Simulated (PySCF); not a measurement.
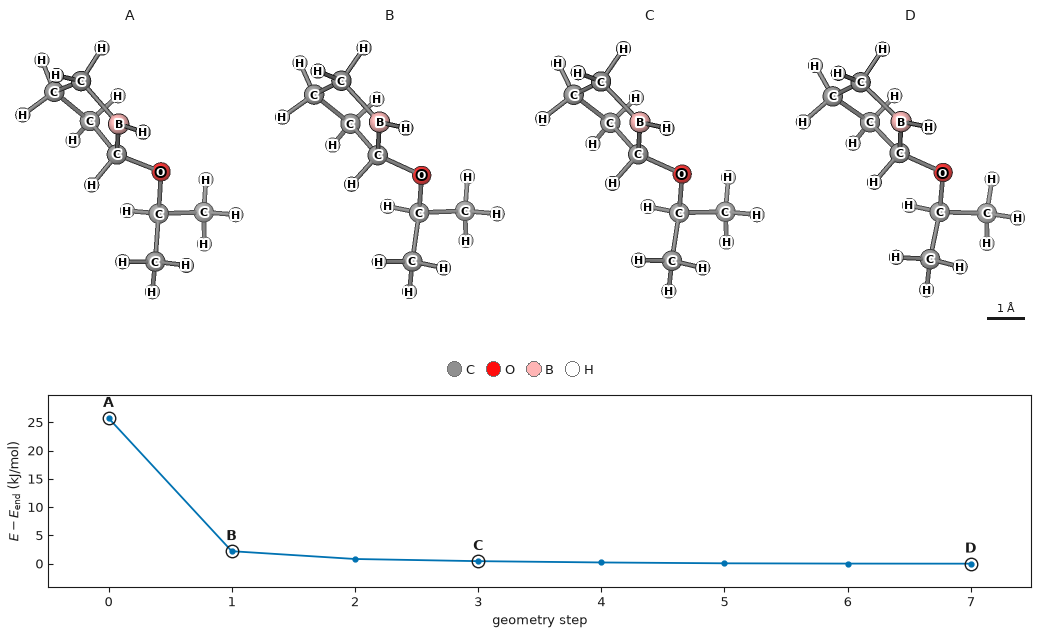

Frames of a relaxation of C₇H₁₅BO, marked on the history of the run. The picture is a ball-and-stick view, seen from a free direction.

The start comes from GFN2-xTB. Its atoms were then displaced at random by about 0.01 Å.

Level of theory: PBE0-D3(BJ)/def2-SVP geometry optimisation, gas phase (PySCF 2.14.0, density-fitted response routines). 

Question: What happens along the run?

Answer: After 7 geometry steps the energy has fallen by 25.7 kJ/mol. The largest move after the best rigid fit is that of an H atom, 0.24 Å. Largest moves by element: H 0.24 Å, C 0.17 Å, B 0.10 Å, O 0.06 Å. Among the contacts that change: B–H 1.160 → 1.207 Å, C–H 1.058 → 1.102 Å, C–H 1.084 → 1.114 Å, C–C 1.567 → 1.540 Å. Among the angles between lasting bonds that change: B–C–H 106.1° → 98.0°, B–C–H 106.9° → 101.3°, O–C–C 112.8° → 117.1°. Cost: 4.9 min on 1 thread of Arm Neoverse N1, on a shared host. From step 0 to 1: an H atom moves most (0.17 Å), energy −23.5 kJ/mol. From step 1 to 3: O and H atoms move most (0.06 Å), energy −1.76 kJ/mol. From step 3 to 7: H atoms move most (0.12 Å), energy −0.44 kJ/mol.
